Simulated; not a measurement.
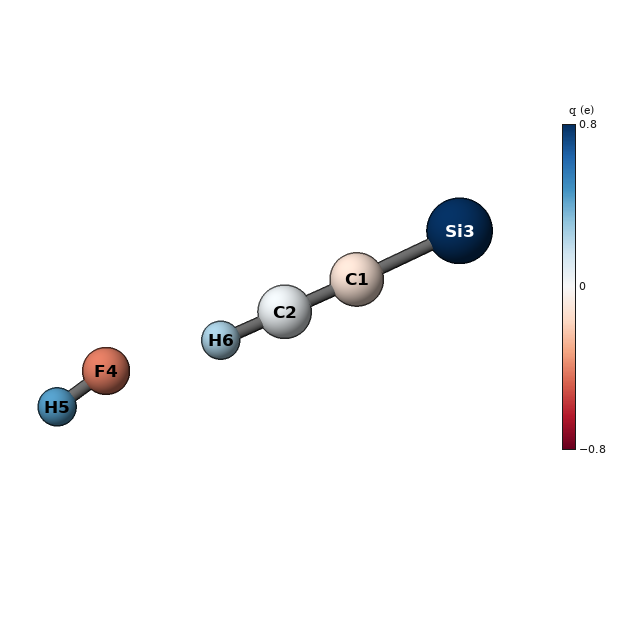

Atoms are coloured by their Mulliken charges. State: charge +1, singlet. The geometry was computed by an optimisation with PBE0-D4/def2-TZVP. No frequency run is at hand to confirm it as a minimum. Method: RKS PBE0-D4/def2-TZVP.

Which atom carries the highest charge (most positive or least negative)?

Answer. Si3 (0.79 e).

And the lowest?

Answer. F4 (−0.41 e).

List the Mulliken charges.

```tsv
atom	value (e)
C1	−0.11
C2	0.04
Si3	0.79
F4	−0.41
H5	0.44
H6	0.25
```

Mulliken values depend strongly on the basis set and can even reverse the polarity of a bond.

Time and hardware: the PBE0-D4/def2-TZVP run behind this (6 atoms in its input) took 15 s of wall time on 2 threads of Arm Neoverse V2. The host was shared with other jobs. The program was a development build.
